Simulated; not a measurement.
Run report: CHO$_{2}$ (charge −1), energy and gradient calculation

System: CHO$_{2}$ (formate(1-)), charge −1, SMILES O=C[O-].
Method: MP2/cc-pVTZ, RHF.

The geometry comes from this level: PBE0-D4/def2-TZVPD. Figures and captions count atoms from 1; the log counts them from 0 in places.

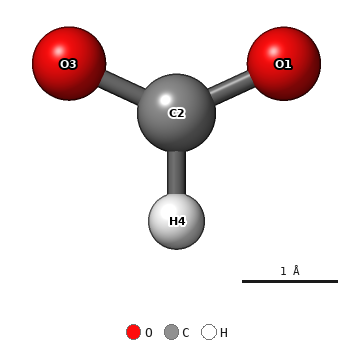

**Figure 1.** The input geometry (ball-and-stick view, seen at a tilt; atoms are numbered from 1 in the order of the input). Bond lengths as drawn: C–H 1.14 Å and C–O 1.25 Å.

## Input
```yaml
crystal:
  periodic: [false, false, false]
  atoms:
    - {symbol: O, position_ang: [-1.183780, 0.021190, 0.418310]}
    - {symbol: C, position_ang: [-0.008510, -0.020630, 0.007780]}
    - {symbol: O, position_ang: [0.790720, -0.973690, -0.058790]}
    - {symbol: H, position_ang: [0.401570, 0.973130, -0.367300]}
basis:
  gaussian:
    orbitals: cc-pVTZ
total_charge: -1
magnetization:
  spin_polarized: false
correlation:
  method: mp2
  electrons: outside_noble_gas
output: {forces: true, orbitals: {seedname: orbitals}}
```

Launch command:
```bash
dft run job.yaml --threads 1 --pin off --max-ram 3480MiB --events-out events.jsonl --progress --plain --runs-dir runs
```

## What the program printed
```
Functional definition: HF
  name "HF"
  exchange = exact_x
  correlation = 0
626 factors; integrals over basis functions are off by at most 1.1e-3 eV
mean field evaluation 1: about -5120.9150 eV, gradient 3.1e1 eV
mean field evaluation 2: about -5120.9182 eV, gradient 3.1e1 eV
mean field evaluation 4: about -5122.8931 eV, gradient 3.0e0 eV
mean field evaluation 8: about -5122.9174 eV, gradient 1.4e-4 eV
mean field -5122.91736239 eV, -188.2637406296 hartree, gradient 2.1e-6 eV, S^2 0.000000; 0 other end points of the search recorded, 0 dependent functions left out
3 core orbitals not correlated: weight in the atoms' cores, before any rotation towards them, 1.000 or more for the frozen orbitals, at most 0.000 for the correlated occupied ones
reference -5122.91736239 eV, -188.2637406296 hartree; 9, 9 occupied and 92, 92 virtual orbitals, 626 factors
second order -17.32326686 eV of doubles, -0.00000000 eV of singles
the calculation of the forces begins
Total energy: -5140.24062924 eV, -188.9003589445 hartree
Atom 0 at    -1.183780     0.021190     0.418310 Å, force    -0.508718     0.111866     0.156084 eV/Å
Atom 1 at    -0.008510    -0.020630     0.007780 Å, force     0.122761     0.298545    -0.112373 eV/Å
Atom 2 at     0.790720    -0.973690    -0.058790 Å, force     0.410297    -0.351342    -0.065943 eV/Å
Atom 3 at     0.401570     0.973130    -0.367300 Å, force    -0.024340    -0.059069     0.022232 eV/Å
Dipole moment:     0.083434     0.202161    -0.076310 e Å
```

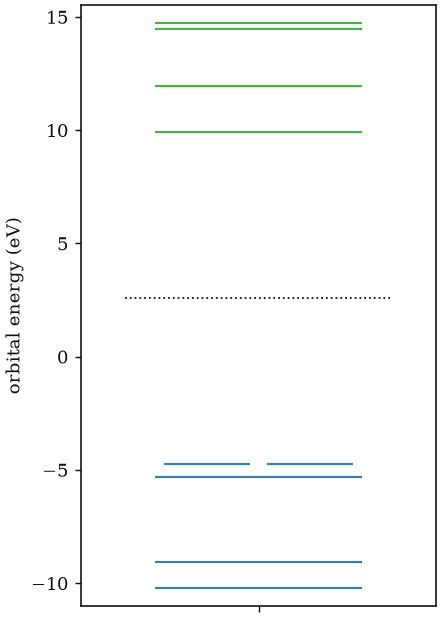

**Figure 2.** Orbital energies near the frontier (SCF reference); the dotted line parts filled from empty levels, and levels within 0.02 eV of each other stand side by side. Highest filled −4.74 eV, lowest empty 9.91 eV, 14.65 eV apart.

## Results in brief

```csv
quantity,value
outcome,converged
total energy,−188.900359 hartree
SCF energy,−188.263741 hartree
MP2 energy,−188.900359 hartree
correlation energy,−0.636618 hartree
basis functions,104
largest force,0.544 eV/Å
SCF solution under orbital rotations,stable
HOMO of the SCF reference,−4.74 eV
LUMO of the SCF reference,9.91 eV
hardware,"1 thread of Arm Neoverse V1, 24 GiB of memory available, shared host"
wall time,1.7 s
peak memory,0.16 GiB
```
